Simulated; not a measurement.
**1T-PbCl2 monolayer in a perpendicular field**

Wanted: the out-of-plane response of the 1T-PbCl2 monolayer. A positive field points along +c.

Method: plane-wave DFT, PBE-D3(BJ), built-in PAW.

## Step 1: Starting point

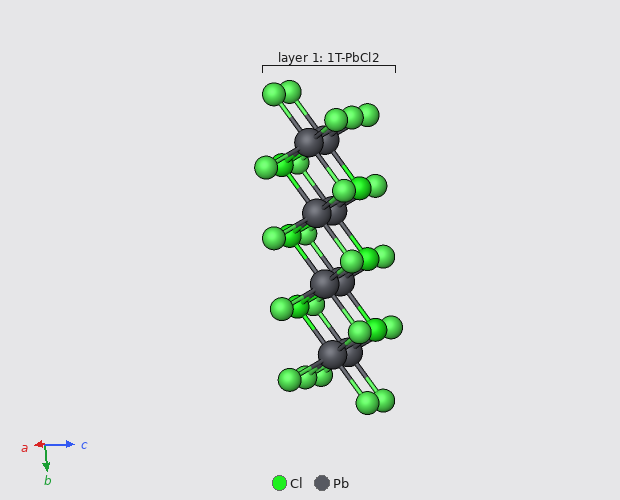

Start, viewed from the side, with the c axis across the page; chlorine green, lead dark grey. 1×3×1 cells are drawn. Some periodic images of atoms are drawn too.

The cell holds 3 atoms: 2 Cl and 1 Pb. Its edges and angles: a = 3.375 Å, b = 3.375 Å, c = 36.794 Å, α = 90.0°, β = 90.0°, γ = 120.0°. Vacuum lies along c.

## Step 2: Relaxation

The starting cell is a guess, so the in-plane lattice and the atoms are relaxed first, with the slab cut off from its images along the normal.

Contents of input.yaml:

```yaml
crystal:
  lattice:
    - [3.374642, 0.0, 0.0]
    - [-1.687321, 2.9225257007, 0.0]
    - [0.0, 0.0, 36.7943112867]
  atoms:
    - { symbol: Cl, position: [0.6666666667, 0.3333333333, 0.4606690384] }
    - { symbol: Pb, position: [0.0, 0.0, 0.5] }
    - { symbol: Cl, position: [0.3333333333, 0.6666666667, 0.5393309616] }
  periodic: [true, true, false]
kpoints:
  mp_grid: { grid: [12, 12, 1] }
hamiltonian:
  xc: pbe
  dispersion: d3bj
scf:
  occupations: { method: fermi_dirac, width: 0.05 }
  convergence: { dr2_threshold: 1.0e-09 }
relax:
  f_tol: 0.004
  max_steps: 90
  cell: {}
output:
  write_potential: true
  write_density: true
  volumetric_format: npy
```

Command:

```console
dft run input.yaml --threads 2 --pin off --max-ram 3072MiB --backend cpu --events-out ev --progress --plain --runs-dir out
```

Numbers of over 12 decimals in the logs are rounded to 6 here.

Output:

```text
Warning: relax.cell: scf.convergence.dr2_threshold = 1e-9 eV is looser than the 1.80436732379e-10 eV advised for a relaxation that steers and ends on the stress (1e-10 eV for each atom of the cell: 3, times the square of relax.cell.stress_2d_tol = 0.05 N/m over 12.9 Å (the atoms' height at the walk's start and 5 Å past either face), 3.878e-2 GPa, over a crystal's default 0.05). What an SCF threshold leaves in a stress goes as its square root, and in the free energy as the threshold itself, and one threshold admits the most on a small cell: [figures from the program's tests cut] Set scf.convergence.dr2_threshold to 1.80436732379e-10 eV or tighter. [rest of the remark cut]
Engine: dft, aarch64-unknown-linux-gnu
Pseudopotentials: kind: paw
Pseudopotential: Cl, paw, valence charge 7, recommended cutoff 420 eV (normal), Cl.paw
Pseudopotential: Pb, paw, valence charge 14, recommended cutoff 420 eV (normal), Pb.paw
Functional definition: PBE
  parameter kappa = 0.804
  parameter beta = 0.066725
  exchange = pbe_x(kappa = kappa, mu = beta*pi^2/3)
  correlation = pbe_c(beta = beta)
Crystal: 3 atoms, lattice volume = 362.883 Å³
Basis set: ecut = 420 eV, 7155 PW (Γ), exchange–correlation on 48×48×500 points (8 copies of the dense FFT grid, shifted against one another)
Bands: 18, of which v1, the nominal top of the filled ones, is band 14 counted from 1 (13 counted from 0)
Symmetry: 12 space group operations
Space group: P-3m1 (ITA 164), of the structure as read, at distance tolerance 7.1e-5 Å
k-points: 19 of 144
Non-local potential: Cl, projectors of the file, l = 0: 2, l = 1: 2, l = 2: 2
Non-local potential: Pb, projectors of the file, l = 0: 2, l = 1: 2, l = 2: 2, l = 3: 2
PAW form: soft (Blöchl's): semilocal exchange-correlation on the pseudo side does not see the compensation charge
PAW one-centre angular grid: Cl, 110 points (default); XC on 64 Gauss nodes
PAW one-centre angular grid: Pb, 590 points (default); XC on 64 Gauss nodes
Initial density: superposition of atomic densities (neutral atoms: chi_scale 0, normalization atom), corrected by the library's trained network
Initial wavefunctions: pseudopotential atomic-orbital guess
Functional: x = pbe(κ = 0.804, μ = 0.219515), c = pbe(β = 0.066725)
SCF iter   1: F=—  HF=-14063.818616 eV  |F-HF|=—  |Δ(HF+E_count)|=         —  Δρ=2.23e-3  dr2=2.37e-2  ethr=1.77e-3  ⟨swp⟩=19.3  Hψ=4303  notcnv=0
preconditioner: auto → Resta (q_TF=auto, 1.780 Å⁻¹)  ε∞=1.4  [insulator: Δε(μ)=1.953 eV  Ē_g=16.001 eV  σ=0.050 eV  W_gap=1.00  n_scr=20 (ndim 8)  ℏωp=10.3 eV  f_vac=0.814  D(μ)=0.00/eV (n_scr^D=0)  ε∞_Penn≈1.4  vacuum switching on, ρ_ref=1.9e-2 e/Å³]
SCF iter   2: F=—  HF=-14063.814731 eV  |F-HF|=—  |Δ(HF+E_count)|=   3.89e-3  Δρ=1.49e-3  dr2=5.75e-3  ethr=8.47e-5  ⟨swp⟩=3.8  Hψ=1164  notcnv=0
SCF iter   3: F=—  HF=-14063.815104 eV  |F-HF|=—  |Δ(HF+E_count)|=   3.73e-4  Δρ=6.44e-4  dr2=1.08e-3  ethr=2.05e-5  ⟨swp⟩=2.8  Hψ=590  notcnv=0
SCF iter   4: F=—  HF=-14063.815432 eV  |F-HF|=—  |Δ(HF+E_count)|=   3.28e-4  Δρ=1.12e-4  dr2=1.17e-4  ethr=3.85e-6  ⟨swp⟩=3.1  Hψ=711  notcnv=0
SCF iter   5: F=—  HF=-14063.815414 eV  |F-HF|=—  |Δ(HF+E_count)|=   1.84e-5  Δρ=3.65e-5  dr2=3.26e-6  ethr=4.19e-7  ⟨swp⟩=3.6  Hψ=848  notcnv=0
SCF iter   6: F=—  HF=-14063.815413 eV  |F-HF|=—  |Δ(HF+E_count)|=   4.13e-7  Δρ=9.41e-6  dr2=2.97e-7  ethr=1.16e-8  ⟨swp⟩=3.4  Hψ=848  notcnv=0
SCF iter   7: F=—  HF=-14063.815314 eV  |F-HF|=—  |Δ(HF+E_count)|=   9.95e-5  Δρ=2.41e-6  dr2=1.65e-8  ethr=1.06e-9  ⟨swp⟩=3.3  Hψ=755  notcnv=0
SCF iter   8: F=—  HF=-14063.815314 eV  |F-HF|=—  |Δ(HF+E_count)|=   7.12e-9  Δρ=8.43e-7  dr2=2.08e-9  ethr=5.91e-11  ⟨swp⟩=3.3  Hψ=840  notcnv=0
SCF iter   9: F=-14063.815314 eV  HF=-14063.815314 eV  |F-HF|=9.46e-11  |Δ(HF+E_count)|=  4.27e-10  Δρ=1.52e-7  dr2=8.52e-11  ethr=3.57e-12  ⟨swp⟩=12.7  Hψ=2954  notcnv=0
SCF 1 converged in 9 iterations: F = -14063.815314 eV  dr2 = 8.52e-11
  greatest PAW one-centre occupation: 0.986 electrons in one spin orbital (limit 2), on the Pb atom at site 1 (counted from 0), in its partial waves of l = 2
relax step   1: F+E_penalty+E_count = -14063.81531375 eV  Δ(F+E_penalty+E_count) = +0.000e0 eV  max|allowed force component| = 7.428e0 eV/Å  Δτ_max = 0.0000 Å  P = +39.449 N/m  Ω = 362.883 Å³  fix = [c, alpha, beta]  reactions: c +0.000 N/m  (9 SCF iters, accepted)
Crystal: 3 atoms, lattice volume = 373.103 Å³
Basis set: ecut = 420 eV, 7287 PW (Γ), exchange–correlation on 48×48×500 points (8 copies of the dense FFT grid, shifted against one another)
Initial density: handed on by an earlier stage of this run
Initial wavefunctions: those handed on with the density
iter 1 solved again at ethr=6.65e-4 eV; its pass at ethr=3.10e-3 eV (dr2=1.86e-1 eV) is discarded
SCF iter   1: F=—  HF=-14066.616191 eV  |F-HF|=—  |Δ(HF+E_count)|=         —  Δρ=3.96e-3  dr2=1.85e-1  ethr=6.65e-4  ⟨swp⟩=1.5  Hψ=3281  notcnv=0
preconditioner: auto → Resta (q_TF=auto, 1.772 Å⁻¹)  ε∞=1.4  [insulator: Δε(μ)=2.491 eV  Ē_g=15.286 eV  σ=0.050 eV  W_gap=1.00  n_scr=20 (ndim 8)  ℏωp=10.2 eV  f_vac=0.808  D(μ)=0.00/eV (n_scr^D=0)  ε∞_Penn≈1.4  vacuum switching on, ρ_ref=1.7e-2 e/Å³]
SCF iter   2: F=—  HF=-14066.576945 eV  |F-HF|=—  |Δ(HF+E_count)|=   3.92e-2  Δρ=1.84e-3  dr2=2.87e-2  ethr=6.61e-4  ⟨swp⟩=4.5  Hψ=787  notcnv=0
SCF iter   3: F=—  HF=-14066.570691 eV  |F-HF|=—  |Δ(HF+E_count)|=   6.25e-3  Δρ=8.46e-4  dr2=1.70e-3  ethr=1.02e-4  ⟨swp⟩=3.0  Hψ=687  notcnv=0
SCF iter   4: F=—  HF=-14066.571182 eV  |F-HF|=—  |Δ(HF+E_count)|=   4.91e-4  Δρ=1.51e-4  dr2=7.60e-5  ethr=6.07e-6  ⟨swp⟩=3.6  Hψ=791  notcnv=0
SCF iter   5: F=—  HF=-14066.571194 eV  |F-HF|=—  |Δ(HF+E_count)|=   1.19e-5  Δρ=3.75e-5  dr2=4.44e-6  ethr=2.72e-7  ⟨swp⟩=3.6  Hψ=843  notcnv=0
SCF iter   6: F=—  HF=-14066.571194 eV  |F-HF|=—  |Δ(HF+E_count)|=   3.83e-9  Δρ=8.26e-6  dr2=2.23e-7  ethr=1.58e-8  ⟨swp⟩=3.6  Hψ=823  notcnv=0
SCF iter   7: F=—  HF=-14066.571091 eV  |F-HF|=—  |Δ(HF+E_count)|=   1.03e-4  Δρ=2.15e-6  dr2=7.44e-9  ethr=7.97e-10  ⟨swp⟩=3.5  Hψ=815  notcnv=0
SCF iter   8: F=-14066.571091 eV  HF=-14066.571091 eV  |F-HF|=6.22e-10  |Δ(HF+E_count)|=   1.64e-8  Δρ=3.47e-7  dr2=3.00e-10  ethr=3.57e-12  ⟨swp⟩=13.5  Hψ=3275  notcnv=0
SCF 2 converged in 8 iterations: F = -14066.571091 eV  dr2 = 3.00e-10
  greatest PAW one-centre occupation: 0.984 electrons in one spin orbital (limit 2), on the Pb atom at site 1 (counted from 0), in its partial waves of l = 2
[...]
relax step   5: F+E_penalty+E_count = -14069.04666992 eV  Δ(F+E_penalty+E_count) = -2.463e-1 eV  max|allowed force component| = 2.553e-2 eV/Å  Δτ_max = 0.0344 Å  P = +2.490 N/m  Ω = 488.632 Å³  energy of the carried Pulay correction = -2.460e-3 eV  fix = [c, alpha, beta]  reactions: c +0.000 N/m  (7 SCF iters, accepted)
relax step   6: F+E_penalty+E_count = -14069.15583292 eV  Δ(F+E_penalty+E_count) = -1.092e-1 eV  max|allowed force component| = 1.130e-1 eV/Å  Δτ_max = 0.0683 Å  P = +0.426 N/m  Ω = 530.629 Å³  energy of the carried Pulay correction = -3.129e-3 eV  fix = [c, alpha, beta]  reactions: c +0.000 N/m  (8 SCF iters, accepted)
relax step   7: F+E_penalty+E_count = -14069.16696557 eV  Δ(F+E_penalty+E_count) = -1.113e-2 eV  max|allowed force component| = 9.802e-2 eV/Å  Δτ_max = 0.0432 Å  P = -0.280 N/m  Ω = 548.309 Å³  energy of the carried Pulay correction = -3.393e-3 eV  fix = [c, alpha, beta]  reactions: c -0.000 N/m  (7 SCF iters, accepted)
relax step   8: F+E_penalty+E_count = -14069.16905607 eV  Δ(F+E_penalty+E_count) = -2.091e-3 eV  max|allowed force component| = 2.281e-2 eV/Å  Δτ_max = 0.0254 Å  P = +0.089 N/m  Ω = 547.377 Å³  energy of the carried Pulay correction = -3.380e-3 eV  fix = [c, alpha, beta]  reactions: c +0.000 N/m  (6 SCF iters, accepted)
relax step   9: F+E_penalty+E_count = -14069.16917812 eV  Δ(F+E_penalty+E_count) = -1.220e-4 eV  max|allowed force component| = 5.505e-4 eV/Å  Δτ_max = 0.0037 Å  P = +0.004 N/m  Ω = 547.919 Å³  energy of the carried Pulay correction = -3.388e-3 eV  fix = [c, alpha, beta]  reactions: c +0.000 N/m  (6 SCF iters, accepted)
relax step  10: F+E_penalty+E_count = -14069.23767218 eV  Δ(F+E_penalty+E_count) = -6.849e-2 eV  max|allowed force component| = 1.045e-3 eV/Å  Δτ_max = 0.0000 Å  P = +1.011 N/m  Ω = 547.919 Å³  fix = [c, alpha, beta]  reactions: c +0.000 N/m  stress off target by 1.01e0 N/m on what of the cell is left free  SCF on the basis re-selected at this cell (its energy is not comparable with the rows above)  (7 SCF iters)
relax step  11: F+E_penalty+E_count = -14069.26631862 eV  Δ(F+E_penalty+E_count) = -2.865e-2 eV  max|allowed force component| = 1.544e-2 eV/Å  Δτ_max = 0.0486 Å  P = +0.475 N/m  Ω = 570.441 Å³  energy of the carried Pulay correction = -2.514e-4 eV  fix = [c, alpha, beta]  reactions: c +0.000 N/m  (7 SCF iters, accepted)
relax step  12: F+E_penalty+E_count = -14069.27750755 eV  Δ(F+E_penalty+E_count) = -1.119e-2 eV  max|allowed force component| = 7.130e-3 eV/Å  Δτ_max = 0.0607 Å  P = +0.010 N/m  Ω = 595.613 Å³  energy of the carried Pulay correction = -5.748e-4 eV  fix = [c, alpha, beta]  reactions: c +0.000 N/m  (7 SCF iters, accepted)
relax step  13: F+E_penalty+E_count = -14069.27754251 eV  Δ(F+E_penalty+E_count) = -3.496e-5 eV  max|allowed force component| = 1.580e-3 eV/Å  Δτ_max = 0.0054 Å  P = +0.011 N/m  Ω = 596.920 Å³  energy of the carried Pulay correction = -5.928e-4 eV  fix = [c, alpha, beta]  reactions: c +0.000 N/m  (6 SCF iters, accepted)
iter 1 solved again at ethr=8.01e-7 eV; its pass at ethr=3.10e-3 eV (dr2=2.24e-4 eV) is discarded
SCF iter   1: F=—  HF=-14069.277934 eV  |F-HF|=—  |Δ(HF+E_count)|=         —  Δρ=3.63e-5  dr2=1.48e-6  ethr=8.01e-7  ⟨swp⟩=4.5  Hψ=4229  notcnv=0
preconditioner: auto → Resta (q_TF=auto, 1.638 Å⁻¹)  ε∞=1.3  [insulator: Δε(μ)=3.110 eV  Ē_g=14.075 eV  σ=0.050 eV  W_gap=1.00  n_scr=18 (ndim 8)  ℏωp=8.0 eV  f_vac=0.820  D(μ)=0.00/eV (n_scr^D=0)  ε∞_Penn≈1.3  vacuum switching on, ρ_ref=1.4e-2 e/Å³]
SCF iter   2: F=—  HF=-14069.278047 eV  |F-HF|=—  |Δ(HF+E_count)|=   1.13e-4  Δρ=1.66e-5  dr2=2.52e-7  ethr=5.30e-9  ⟨swp⟩=2.8  Hψ=752  notcnv=0
SCF iter   3: F=—  HF=-14069.278088 eV  |F-HF|=—  |Δ(HF+E_count)|=   4.04e-5  Δρ=3.77e-6  dr2=2.57e-8  ethr=9.00e-10  ⟨swp⟩=2.7  Hψ=646  notcnv=0
SCF iter   4: F=—  HF=-14069.278092 eV  |F-HF|=—  |Δ(HF+E_count)|=   4.49e-6  Δρ=8.29e-7  dr2=4.19e-9  ethr=9.19e-11  ⟨swp⟩=3.1  Hψ=684  notcnv=0
SCF iter   5: F=-14069.278093 eV  HF=-14069.278093 eV  |F-HF|=5.20e-10  |Δ(HF+E_count)|=   2.92e-7  Δρ=1.46e-7  dr2=5.63e-11  ethr=3.57e-12  ⟨swp⟩=17.1  Hψ=3062  notcnv=0
SCF 14 converged in 5 iterations: F = -14069.278093 eV  dr2 = 5.63e-11
relax step  14: F+E_penalty+E_count = -14069.27809264 eV  Δ(F+E_penalty+E_count) = -5.501e-4 eV  max|allowed force component| = 1.528e-3 eV/Å  Δτ_max = 0.0000 Å  P = +0.009 N/m  Ω = 596.920 Å³  fix = [c, alpha, beta]  reactions: c +0.000 N/m  stress off target by 9.43e-3 N/m on what of the cell is left free  SCF on the basis re-selected at this cell (its energy is not comparable with the rows above)  (5 SCF iters)
basis re-selected at this cell: Δ(F+E_penalty+E_count) = -5.501e-4 eV, ΔP = -0.001 N/m vs the last step (what re-selecting the basis moved, of the pressure what is left beyond the Pulay correction that the steps carried, after the strain that the cell walked since its last selection, with what the two solves' SCF thresholds leave and, on support functions, any second-order correction that the steps lacked; it is no m [...]
WARN: The output density's exchange-correlation potential varies sharply where the density is thin. Do not read a vacuum level from v_tot or v_xc, or from such a field of the output density. On a cell that repeats whose density bears no net charge and no dipole along the vacuum's axis use v_es (v_loc + v_h of the components); under efield.dipole_correction with no amplitude use v_es + v_field, which holds any externa [...]
SCF converged after 5 iterations
Free energy (F): -14069.278093 eV
Harris-Foulkes:  -14069.278093 eV  (|F-HF|=5.20e-10)
Internal energy: -14069.278093 eV  (E = F + TS)
E sigma→0 (E₀):  -14069.278093 eV
Fermi energy:    -5.730831 eV
--- Per-component energies (eV) ---
  E_band       = -442.972626
  E_kinetic    = 606.934993
  E_local      = -35941.222751  (includes V_loc(G=0)·N_el)
  E_nonlocal   = 406.973088
  E_hartree    = 17591.136033
  E_xc         = -435.181941
  E_vxc        = -376.201520  (∫ρ·V_xc dr)
  E_paw        = -11720.211610  (= ΣΔE_a)
  E_vpaw       = -321.729092  (= ΣTr[D̂ρ^β])
  E_aug_tail   = 0.000228  (compensation charges beyond the density's cutoff)
  E_ewald      = 15422.730828
  E_disp       = -0.436961  (pairwise vdW)
  E_smearing   = -0.000000  (= −TS)
  E_closure    = 0.000000  (closes the sum)
  Σ components = -14069.278093   (vs F -14069.278093, Δ=0.00e0)
--- Forces (eV/Å), atoms counted from 1 ---
  atom   1  Cl     0.00000000     0.00000000    -0.00152773
  atom   2  Pb    -0.00000000     0.00000000     0.00000000
  atom   3  Cl     0.00000000    -0.00000000     0.00152773
  max |Σ_I F_I| component: 1.85e-17 eV/Å
--- 2D stress c σ (N/m, compression-positive) ---
        0.009428       0.000000      -0.000000
        0.000000       0.009428      -0.000000
       -0.000000      -0.000000       0.000000
  P = ½ c Tr σ = 0.0094 N/m
--- Band table (eV; the first three rows and the last of 19) ---
  k-point 0: bands = [... 10 lower, -8.5709, -8.5709, -8.4481, -7.9140, -4.2346, -2.4475, -2.4475, -0.5798]
  k-point 1: bands = [... 10 lower, -8.6345, -8.5358, -8.4419, -7.8078, -4.0730, -2.5749, -2.3884, -0.4409]
  k-point 2: bands = [... 10 lower, -8.7916, -8.4977, -8.4316, -7.6398, -3.7133, -2.7258, -2.2365, -0.1642]
  k-point 18: bands = [... 10 lower, -9.5110, -8.4548, -8.4548, -7.3451, -2.2550, -2.2550, -1.9834, 1.3366]
--- Relaxed structure (12 steps of the walk, 12 accepted, 2 SCFs on fresh bases) ---
  F+E_penalty+E_count = -14069.27809264 eV   max|allowed force component| = 1.528e-3 eV/Å   (the final SCF, on the basis selected at the relaxed cell)
  cell:  # Å, volume = 596.9196 Å³
    - [4.328149, 0.0, 0]
    - [-2.164075, 3.748287, 0]
    - [0, 0, 36.7943112867]
  atoms:
    - { symbol: Cl, position: [0.666667, 0.333333, 0.458721] }
    - { symbol: Pb, position: [0, 0, 0.500000] }
    - { symbol: Cl, position: [0.333333, 0.666667, 0.541279] }
```

Wall time 79 s (2 threads of Arm Neoverse V1, shared host); peak memory 0.75 GiB.

Step by step:

| step | energy less that of the first step (eV) | largest force component (eV/Å) | volume (Å³) |
| --- | --- | --- | --- |
| 1 | 0.0000 | 7.4281 | 362.88 |
| 2 | -2.7558 | 4.0650 | 373.10 |
| 3 | -4.4864 | 1.2274 | 409.96 |
| 4 | -4.9851 | 0.3987 | 448.44 |
| 5 | -5.2314 | 0.0255 | 488.63 |
| 6 | -5.3405 | 0.1130 | 530.63 |
| 7 | -5.3517 | 0.0980 | 548.31 |
| 8 | -5.3537 | 0.0228 | 547.38 |
| 9 | -5.3539 | 0.0006 | 547.92 |
| 10* | -5.4224 | 0.0010 | 547.92 |
| 11 | -5.4510 | 0.0154 | 570.44 |
| 12 | -5.4622 | 0.0071 | 595.61 |
| 13 | -5.4622 | 0.0016 | 596.92 |
| 14* | -5.4628 | 0.0015 | 596.92 |

Relaxation steps marked * repeat the geometry before them on a plane-wave basis chosen anew for their cell, so energy and pressure can jump there.

Forces are held to the 12 operations that the run works with; a distortion that breaks them can't arise in this run.

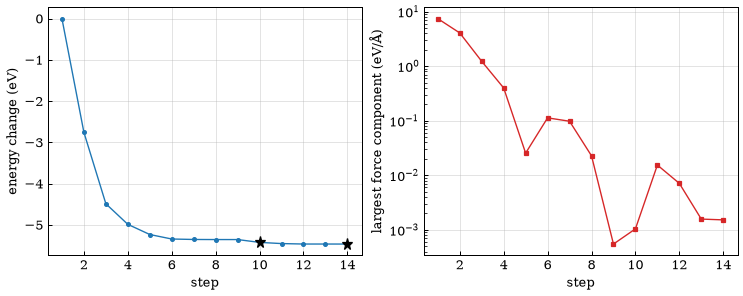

Energy and largest force along the relaxation. Stars mark steps on a basis chosen anew.

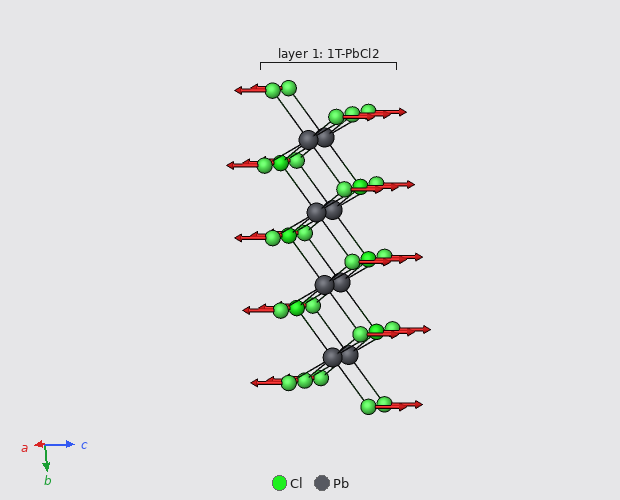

Displacements in the relaxation, exaggerated, measured against the changing cell; the longest in the cell stands for 0.07 Å. 1×3×1 cells are drawn. Some periodic images of atoms are drawn too.

| cell as run | before | after | change |
| --- | --- | --- | --- |
| a (Å) | 3.375 | 4.328 | +28.3 % |
| b (Å) | 3.375 | 4.328 | +28.3 % |

The atoms that moved most (Å, along periodic axes as changes of fractional coordinates times the final cell, across vacuum about the mean position):

| atom | dx | dy | dz | length |
| --- | --- | --- | --- | --- |
| Cl1 | 0.000 | 0.000 | -0.072 | 0.072 |
| Cl3 | 0.000 | 0.000 | 0.072 | 0.072 |

The relaxed structure:

```xyz
3
Lattice="4.3281 0.0000 0.0000 -2.1641 3.7483 0.0000 0.0000 0.0000 36.7943" Properties=species:S:1:pos:R:3
Cl    2.1641    1.2494   16.8783
Pb    0.0000    0.0000   18.3972
Cl    0.0000    2.4989   19.9160
```

Numbers from this step:

* gap on the k-mesh: 3.111 eV

The lattice constant a goes from 3.375 to 4.328 Å.

[end of part 1 of 2]

[Logs are printed without paths, hosts, clocks, repeated set-up lines and the standing remarks that a program may print on its own settings, such as how far it seeks lower states.]

[Hosts, paths, dates, database ids (printed as entryN), source tags and the programs' standing remarks are cut or masked in the printed files.]

[Maps of the electrostatic potential energy from the program leave out the sawtooth potential of an applied field or a dipole correction, so their vacuum need not be flat; planar profiles and work functions include it.]
